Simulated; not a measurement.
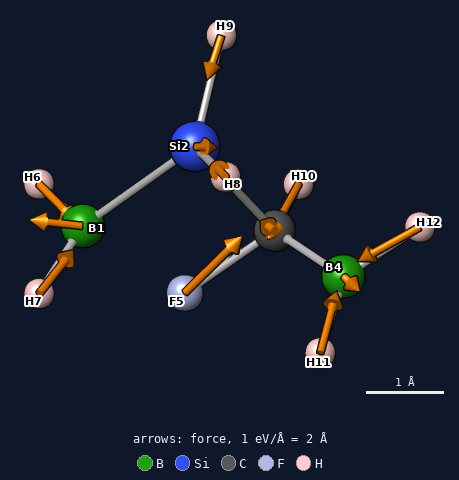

Starting geometry of CH7B2FSi with the computed forces as orange arrows. Style: ball-and-stick. Shown at a tilt.

The start comes from PBE-D4/def2-SVP.

Theory: RKS PBE0-D4/def2-TZVP. (force threshold 0.005 eV/Å; at most 150 steps)

### What follows when this structure is relaxed?

It isn't relaxed: the largest force vector, on an H atom, is 0.62 eV/Å. The final displacements follow the starting forces only in part (cosine between the two patterns 0.45). An H atom moves most after the best rigid fit: 0.089 Å. By element the largest moves are H 0.089 Å, B 0.069 Å, F 0.051 Å, C 0.034 Å, Si 0.011 Å. Near-neighbour distances that change, for instance: B–F 1.784 → 1.872 Å, C–F 1.499 → 1.458 Å, C–Si 1.995 → 1.969 Å, B–H 1.215 → 1.193 Å. Among the angles between lasting bonds that change: Si–C–B 94.2° → 96.9°, B–C–H 126.8° → 124.3°, Si–B–H 117.8° → 120.0°. After 7 accepted moves (8 points after the start) the energy has fallen by 1.28 kcal/mol. Largest force component: 0.54 eV/Å at the start, 0.0037 eV/Å at the end. The line search rejected the trial step at point 5 of the run, counted from 0.

Run time: the PBE0-D4/def2-TZVP relaxation behind this (12 atoms in its input) took 27 s of wall time on 4 threads of Arm Neoverse V2. Command: `dft run in.yaml --threads 4 --pin off --events-out ev --progress --plain --max-ram 10444MiB`. The host was shared, so the time is rough. The program was a development build.
